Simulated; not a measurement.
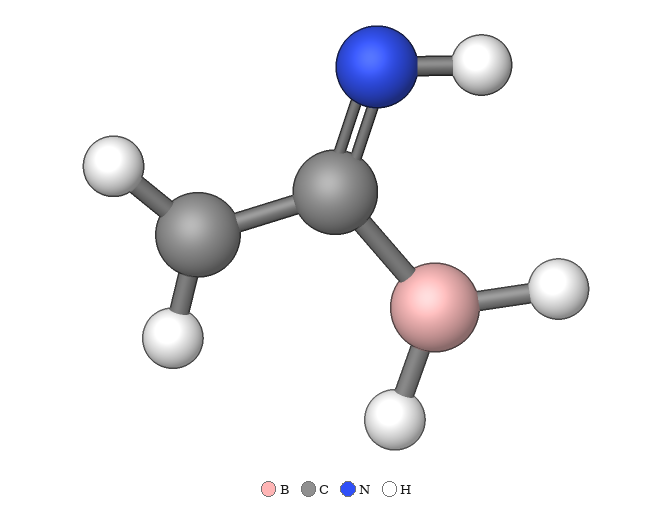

A ball-and-stick model of a molecule. Double and triple bonds are drawn as two and three sticks.

State: charge −1, singlet. The geometry was computed by an optimisation with PBE0-D4/def2-TZVPD. No frequency run is at hand to confirm it as a minimum.

Question: Which formula does it have?

Answer: C2H5BN(-), 9 atoms: 2 carbon, 5 hydrogen, 1 boron and 1 nitrogen.

Question: Describe its rings.

Answer: It has no ring.

Question: Which point group does it belong to?

Answer: Cs.

Question: What is its SMILES?

Answer: [H]/N=C(\B)[CH2-]

Question: How many atoms are distinct by symmetry?

Answer: 9: 1 B, 1 C, 1 C, 1 N, 1 H, 1 H, 1 H, 1 H, 1 H.

Time and hardware: the PBE0-D4/def2-TZVPD relaxation behind this (9 atoms in its input) needed 28 s (wall time) on 2 threads of Arm Neoverse V1. The host was shared, so the time is rough. The program was a development build.
